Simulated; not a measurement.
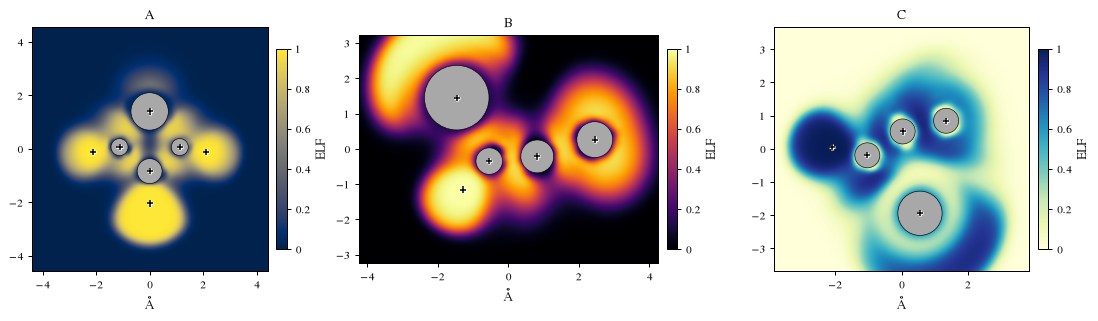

The electron localisation function of 3 systems, each on a plane through atoms (crosses mark nuclei in the plane; grey discs cover the cores).

These are results of isolated molecule in a Gaussian basis; Kohn-Sham density functional theory, functional PBE0, not measurements.

System 1: CHBClGa (SMILES Cl/B=[CH]\[Ga]), the molecular plane. Geometry: PBE0-D3(BJ)/def2-SVP.

| atom | x (Å) | y (Å) | z (Å) |
| --- | --- | --- | --- |
| C | -1.0726 | 0.4095 | -2.1810 |
| B | -1.8433 | -0.6619 | -2.5416 |
| Cl | -3.0369 | -1.8300 | -2.8528 |
| Ga | -2.1599 | 1.8172 | -1.2198 |
| H | -0.0309 | 0.7205 | -2.2662 |

System 2: C3H3In (SMILES C=[C]1[CH-][In+]1), the plane of atoms C2, C3 and In4. Geometry: PBE0-D3(BJ)/def2-SVP; core potentials replace the inner electrons of In.

```xyz
7

C    -0.6671   -0.0933    1.0176
C     0.8253    0.0681   -1.0969
C     0.1553   -0.2329   -0.0423
In   -0.1654    2.1758   -0.7127
H    -1.7145   -0.4049    0.9548
H    -0.2607    0.0848    2.0183
H     1.4896   -0.5040   -1.7419
```

System 3: BH5N2Si, the plane of atoms B1, N3 and H9. Geometry: PBE0-D3(BJ)/def2-SVP.

```xyz
9

B    -0.8886   -1.3384    0.8953
N    -0.5814   -0.0291    0.3783
N    -0.1974   -2.2129   -0.0177
Si    0.3512   -0.7984   -0.8803
H    -1.5594   -1.6306    1.8562
H    -0.8487    0.8882    0.6919
H    -0.1431   -0.6313   -2.2807
H     1.8230   -0.5398   -0.8799
H    -0.1257   -3.2153   -0.0511
```

**Match each panel to its system.**

Panel A is system 3, BH5N2Si: the plane holds B, N, Si and H. B–N (1.44 Å): the ELF peaks at about 0.90 between the atoms; a polar covalent bond. Panel B is system 1, CHBClGa: the plane holds C, B, Cl, Ga and H. C–B (1.37 Å): the ELF peaks at about 0.90 between the atoms: localised, covalent bonding. Panel C is system 2, C3H3In: the plane holds C, In and H. C–C (1.29 Å): the ELF peaks at about 0.90 between the atoms; a short, multiple covalent bond.

Cost: 3 timed runs behind this (inputs of 5 to 9 atoms) took 2 to 4.5 s of wall time each, on 1 to 2 threads of various AMD EPYC processors. Launch command of the longest: `dft run input.yaml --threads 2 --pin off --max-ram 4350MiB --events-out events.jsonl --progress --plain --runs-dir runs`. The hosts were shared, and the program was a development build.
